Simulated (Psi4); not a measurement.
## Run report: C2H5Al, property calculation

- system: C2H5Al, SMILES C=[CH][AlH2]
- method: PBE/def2-TZVP, RKS (Psi4 1.11)

The geometry comes from this level: PBE0-D4/def2-TZVP.

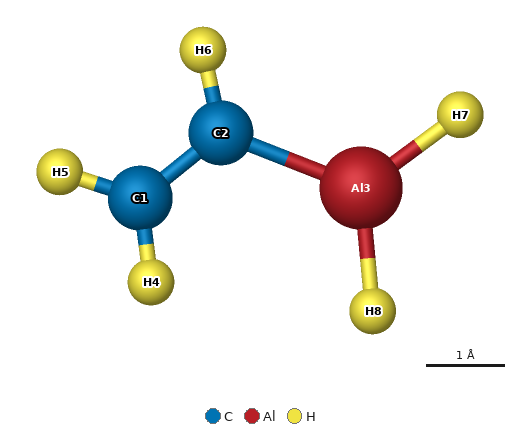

Fig. 1: The structure (ball-and-stick view, seen on its broad side; atoms are numbered from 1 in the order of the input). Sticks mark near contacts.

## Input (c2h5al.in)
```
memory 1.6 GB

molecule {
  0 1
  C     -1.029900     0.829200    -0.357000
  C      0.199000     0.651000     0.138100
  Al     0.930800    -1.139300     0.262000
  H     -1.636900    -0.008600    -0.695500
  H     -1.495000     1.809300    -0.451900
  H      0.735600     1.546100     0.452700
  H      2.384000    -1.417900     0.837700
  H      0.004400    -2.327000    -0.241900
  units angstrom
  symmetry c1
}

set globals {
  puream               true
  scf_type             pk
  dft_radial_points    75
  dft_spherical_points 302
}

e_tot, wfn = energy("pbe/def2-TZVP", return_wfn=True)
oeprop(wfn, "DIPOLE", "QUADRUPOLE", "MULLIKEN_CHARGES", "LOWDIN_CHARGES")
```

Machine: 1 thread of Intel Xeon @ 2.60GHz (Ice Lake), 24 GiB of memory available, shared host.

Launched with:
```bash
psi4 c2h5al.in c2h5al.out -n 1
```

## The program's output
```
Psi4 1.11 release

   => Loading Basis Set <=

    Name: DEF2-TZVP
    Role: ORBITAL
    Keyword: BASIS

         ---------------------------------------------------------
                                   SCF
                              RKS Reference
                        1 Threads,   1525 MiB Core
         ---------------------------------------------------------

  ==> Geometry <==

    Molecular point group: c1
    Full point group: C1

    Geometry (in Angstrom), charge = 0, multiplicity = 1:

       Center              X                  Y                   Z               Mass
    ------------   -----------------  -----------------  -----------------  -----------------
         C           -1.300079845234     1.068020483569    -0.434519417176    12.000000000000
         C           -0.071179845234     0.889820483569     0.060580582824    12.000000000000
         AL           0.660620154766    -0.900479516431     0.184480582824    26.981538530000
         H           -1.907079845234     0.230220483569    -0.773019417176     1.007825032230
         H           -1.765179845234     2.048120483569    -0.529419417176     1.007825032230
         H            0.465420154766     1.784920483569     0.375180582824     1.007825032230
         H            2.113820154766    -1.179079516431     0.760180582824     1.007825032230
         H           -0.265779845234    -2.088179516431    -0.319419417176     1.007825032230

  Running in c1 symmetry.

  Rotational constants: A =      1.26349  B =      0.17997  C =      0.15753 [cm^-1]
  Rotational constants: A =  37878.53679  B =   5395.31568  C =   4722.63732 [MHz]
  Nuclear repulsion =   84.079719549850168

  Charge       = 0
  Multiplicity = 1
  Electrons    = 30
  Nalpha       = 15
  Nbeta        = 15

  ==> Algorithm <==

  SCF Algorithm Type is PK.
  DIIS enabled.
  MOM disabled.
  Fractional occupation disabled.
  Guess Type is SAD.
  Energy threshold   = 1.00e-06
  Density threshold  = 1.00e-06
  Integral threshold = 1.00e-12

  ==> Primary Basis <==

  Basis Set: DEF2-TZVP
    Blend: DEF2-TZVP
    Number of shells: 55
    Number of basis functions: 129
    Number of Cartesian functions: 144
    Spherical Harmonics?: true
    Max angular momentum: 3

  ==> DFT Potential <==

   => LibXC <=

    Version 7.1.2

   => Composite Functional: PBE <=

    PBE GGA Exchange-Correlation Functional

    Deriv               =              1
    GGA                 =           TRUE
    Meta                =          FALSE

    Exchange Hybrid     =          FALSE
    MP2 Hybrid          =          FALSE

   => Exchange Functionals <=

    1.0000     XC_GGA_X_PBE

   => Correlation Functionals <=

    1.0000     XC_GGA_C_PBE

   => LibXC Density Thresholds  <==

    XC_GGA_C_PBE:  1.00E-12
    XC_GGA_X_PBE:  1.00E-15

   => Molecular Quadrature <=

    Radial Scheme          =       TREUTLER
    Pruning Scheme         =           NONE
    Nuclear Scheme         =       TREUTLER

    Blocking Scheme        =         OCTREE
    BS radius alpha        =              1
    Pruning alpha          =              1
    Radial Points          =             75
    Spherical Points       =            302
    Total Points           =         174116
    Total Blocks           =           1343
    Max Points             =            256
    Max Functions          =            127
    Weights Tolerance      =       1.00E-15

  ==> Integral Setup <==

  Using in-core PK algorithm.
   Calculation information:
      Number of atoms:                   8
      Number of AO shells:              55
      Number of primitives:             97
      Number of atomic orbitals:       144
      Number of basis functions:       129

      Integral cutoff                 1.00e-12
      Number of threads:                 1

  Performing in-core PK
  Using 70316610 doubles for integral storage.
  We computed 1079993 shell quartets total.
  Whereas there are 1186570 unique shell quartets.

  ==> DiskJK: Disk-Based J/K Matrices <==

    J tasked:                  Yes
    K tasked:                   No
    wK tasked:                  No
    Memory [MiB]:             1029
    Schwarz Cutoff:          1E-12

  Cached 20.0% of DFT collocation blocks in 0.110 [GiB].

  Minimum eigenvalue in the overlap matrix is 2.0098765540E-04.
  Reciprocal condition number of the overlap matrix is 2.7440809262E-05.
    Using symmetric orthogonalization.

  ==> Pre-Iterations <==

  SCF Guess: Superposition of Atomic Densities via on-the-fly atomic UHF (no occupation information).

   -------------------------
    Irrep   Nso     Nmo
   -------------------------
     A        129     129
   -------------------------
    Total     129     129
   -------------------------

  ==> Iterations <==

                        Total Energy        Delta E     RMS |[F,P]|

   @RKS iter SAD:  -320.71488880883965   -3.20715e+02   0.00000e+00
   @RKS iter   1:  -320.91836138204582   -2.03473e-01   7.20398e-03 ADIIS/DIIS
   @RKS iter   2:  -319.24769764268621    1.67066e+00   1.27121e-02 ADIIS/DIIS
   @RKS iter   3:  -321.33152254174718   -2.08382e+00   1.93725e-03 ADIIS/DIIS
   @RKS iter   4:  -321.33742663689981   -5.90410e-03   2.14084e-03 ADIIS/DIIS
   @RKS iter   5:  -321.37702246769408   -3.95958e-02   7.18922e-04 ADIIS/DIIS
   @RKS iter   6:  -321.38161520104222   -4.59273e-03   5.71485e-05 DIIS
   @RKS iter   7:  -321.38163684528286   -2.16442e-05   1.79691e-05 DIIS
   @RKS iter   8:  -321.38164038144788   -3.53617e-06   2.70296e-06 DIIS
   @RKS iter   9:  -321.38164046072643   -7.92785e-08   6.40589e-07 DIIS
  Energy and wave function converged.

  ==> Post-Iterations <==

   Electrons on quadrature grid:
      Ntotal   =   30.0000138107 ; deviation = 1.381e-05

    Orbital Energies [Eh]
    ---------------------

    Doubly Occupied:

       1A    -55.356680     2A     -9.895461     3A     -9.873202
       4A     -3.918775     5A     -2.527701     6A     -2.517283
       7A     -2.516801     8A     -0.689701     9A     -0.510712
      10A     -0.418474    11A     -0.370584    12A     -0.335737
      13A     -0.260286    14A     -0.260189    15A     -0.249824

    Virtual:

      16A     -0.091434    17A     -0.024565    18A      0.009259
      19A      0.024020    20A      0.043029    21A      0.055956
      22A      0.094092    23A      0.113029    24A      0.123996
      25A      0.131040    26A      0.148807    27A      0.152723
      28A      0.175546    29A      0.194930    30A      0.199983
      31A      0.226629    32A      0.239908    33A      0.251800
      34A      0.285797    35A      0.291742    36A      0.307008
      37A      0.346173    38A      0.369961    39A      0.394615
      40A      0.407457    41A      0.442697    42A      0.450146
      43A      0.470580    44A      0.489101    45A      0.525898
      46A      0.545391    47A      0.627696    48A      0.628593
      49A      0.649128    50A      0.681122    51A      0.696864
      52A      0.737345    53A      0.758589    54A      0.774781
      55A      0.803894    56A      0.824460    57A      0.842733
      58A      0.849864    59A      0.882212    60A      0.943993
      61A      0.947572    62A      1.006832    63A      1.021394
      64A      1.072956    65A      1.131513    66A      1.170871
      67A      1.196511    68A      1.258925    69A      1.391699
      70A      1.397272    71A      1.502282    72A      1.525911
      73A      1.569882    74A      1.645969    75A      1.676955
      76A      1.693825    77A      1.736944    78A      1.754392
      79A      1.760824    80A      1.809569    81A      1.843937
      82A      1.880579    83A      1.942750    84A      1.991932
      85A      2.040825    86A      2.046977    87A      2.130756
      88A      2.185576    89A      2.222201    90A      2.239440
      91A      2.319319    92A      2.349118    93A      2.474251
      94A      2.490943    95A      2.525770    96A      2.574465
      97A      2.624860    98A      2.636030    99A      2.729592
     100A      2.750556   101A      2.777308   102A      2.803330
     103A      2.836714   104A      2.979335   105A      3.039380
     106A      3.063772   107A      3.086730   108A      3.094471
     109A      3.211829   110A      3.240601   111A      3.284498
     112A      3.334270   113A      3.354527   114A      3.552550
     115A      3.555002   116A      3.622092   117A      3.943318
     118A      4.092125   119A      4.241667   120A      4.248390
     121A      4.467797   122A      4.533513   123A      4.643537
     124A      7.571591   125A      9.007033   126A      9.133610
     127A      9.349455   128A     21.726963   129A     22.265644

    Final Occupation by Irrep:
              A
    DOCC [    15 ]
    NA   [    15 ]
    NB   [    15 ]

  @RKS Final Energy:  -321.38164046072643

   => Energetics <=

    Nuclear Repulsion Energy =             84.0797195498501679
    One-Electron Energy =                -609.4022998226648724
    Two-Electron Energy =                 235.0069767147837183
    DFT Exchange-Correlation Energy =     -31.0660369026954939
    Empirical Dispersion Energy =           0.0000000000000000
    VV10 Nonlocal Energy =                  0.0000000000000000
    Total Energy =                       -321.3816404607264303

Computation Completed

Properties will be evaluated at   0.000000,   0.000000,   0.000000 [a0]

Properties computed using the SCF density matrix

 Multipole Moments:

 ------------------------------------------------------------------------------------
     Multipole            Electronic (a.u.)      Nuclear  (a.u.)        Total (a.u.)
 ------------------------------------------------------------------------------------

 L = 1.  Multiply by 2.5417464519 to convert [e a0] to [Debye]
 Dipole X            :          1.7178667           -1.8865048           -0.1686381
 Dipole Y            :         -1.2588912            1.5813502            0.3224590
 Dipole Z            :          0.5891117           -0.6271671           -0.0380554
 Magnitude           :                                                    0.3658782

 ------------------------------------------------------------------------------------

	total time  =         12 seconds =       0.20 minutes

Properties will be evaluated at   0.000000,   0.000000,   0.000000 [a0]
OEProp: No title given, name of density matrix used for the following properties is 'SCF density'

 Multipole Moments:

 ------------------------------------------------------------------------------------
     Multipole            Electronic (a.u.)      Nuclear  (a.u.)        Total (a.u.)
 ------------------------------------------------------------------------------------

 L = 1.  Multiply by 2.5417464519 to convert [e a0] to [Debye]
 Dipole X            :          1.7178667           -1.8865048           -0.1686381
 Dipole Y            :         -1.2588912            1.5813502            0.3224590
 Dipole Z            :          0.5891117           -0.6271671           -0.0380554
 Magnitude           :                                                    0.3658782

 L = 2.  Multiply by 1.3450342976 to convert [e a0^2] to [Debye ang]
 Quadrupole XX       :       -118.7740014           97.6807498          -21.0932516
 Quadrupole XY       :         77.1564187          -77.1544517            0.0019670
 Quadrupole XZ       :        -33.7512674           32.9360906           -0.8151767
 Quadrupole YY       :       -147.3189352          126.1313506          -21.1875846
 Quadrupole YZ       :         19.2307701          -19.4355632           -0.2047931
 Quadrupole ZZ       :        -31.2477756           11.7695176          -19.4782580
 Traceless XX        :        -19.6604307           19.1535438           -0.5068869
 Traceless YY        :        -48.2053644           47.6041446           -0.6012198
 Traceless ZZ        :         67.8657951          -66.7576884            1.1081067

 ------------------------------------------------------------------------------------
  Mulliken Charges: (a.u.)
   Center  Symbol    Alpha    Beta     Spin     Total
       1     C     3.11299  3.11299  0.00000 -0.22598
       2     C     3.12168  3.12168  0.00000 -0.24337
       3    AL     6.35411  6.35411  0.00000  0.29178
       4     H     0.43501  0.43501  0.00000  0.12997
       5     H     0.44224  0.44224  0.00000  0.11552
       6     H     0.44277  0.44277  0.00000  0.11446
       7     H     0.54546  0.54546  0.00000 -0.09092
       8     H     0.54573  0.54573  0.00000 -0.09146

   Total alpha = 15.00000, Total beta = 15.00000, Total charge = -0.00000

  Lowdin Charges: (a.u.)
   Center  Symbol    Alpha    Beta     Spin     Total
       1     C     3.09446  3.09446  0.00000 -0.18893
       2     C     3.16475  3.16475  0.00000 -0.32951
       3    AL     6.32233  6.32233  0.00000  0.35534
       4     H     0.43676  0.43676  0.00000  0.12648
       5     H     0.44202  0.44202  0.00000  0.11596
       6     H     0.42976  0.42976  0.00000  0.14049
       7     H     0.55651  0.55651  0.00000 -0.11301
       8     H     0.55341  0.55341  0.00000 -0.10682

  Total alpha = 15.00000, Total beta = 15.00000, Total charge = -0.00000

    Psi4 run time: 0:00:12.30
```

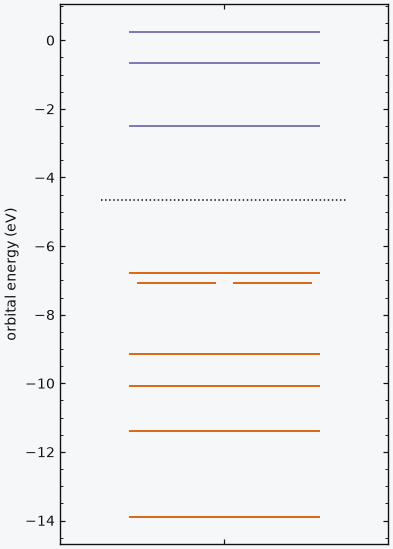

Fig. 2: Orbital energies near the frontier; the dotted line parts filled from empty levels, and levels within 0.02 eV of each other stand side by side. Highest filled −6.80 eV, lowest empty −2.49 eV, 4.31 eV apart.

## Key numbers

```csv
quantity,value
outcome,converged
total energy,−321.381640 hartree
basis functions,129
HOMO,−6.80 eV
LUMO,−2.49 eV
dipole moment,0.93 D
wall time,14 s
peak memory,0.86 GiB
```
